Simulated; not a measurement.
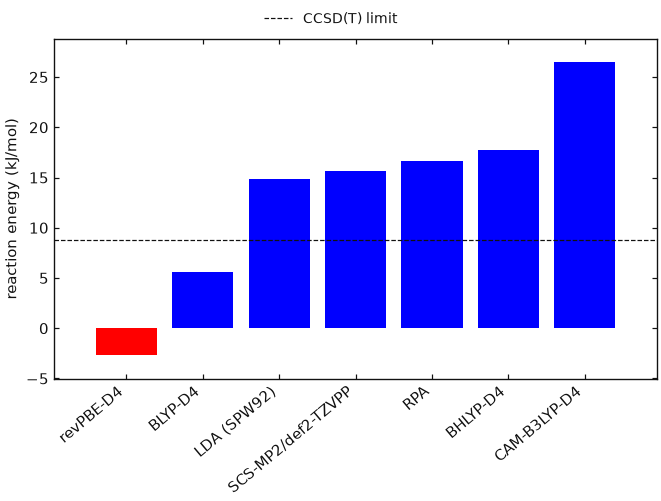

Electronic reaction energy of PNH₄SO (NP(O)S) + H₂Se ([SeH2]) → PNH₄SeS (NP(S)[SeH]) + H₂O (O) (SMILES in brackets) at several levels (functionals in def2-TZVPP unless a basis is named), isolated molecules at PBE0-D4 triple-zeta geometries, minima by their frequencies, no zero-point or thermal terms. The line is frozen-core CCSD(T) at the basis limit (MP2 extrapolated from triple and quadruple zeta, plus CCSD(T) less MP2 in a smaller set). RPA holds a correlation term that converges slowly with the basis, so part of the distance to the limit is basis error. The distance of SCS-MP2/def2-TZVPP to the limit includes basis error. The limit lies 6.6 kJ/mol from CCSD(T)/def2-TZVPP, so the line itself is uncertain by a part of that.

### What range do the values span, the line included?

From −2.7 kJ/mol (revPBE-D4) to 26.5 kJ/mol (CAM-B3LYP-D4).

### What do zero-point energy and temperature add?

Zero-point change 5.8 kJ/mol; at 298.15 K and 1 bar the CCSD(T) limit plus thermal terms gives an enthalpy of reaction of 16.5 and a free energy of 16.7 kJ/mol (harmonic PBE0-D4 modes, ideal gas).

Caveats: no scalar relativity up to krypton; outer-core shells are correlated without core-valence functions, which makes the correlated values less sure.
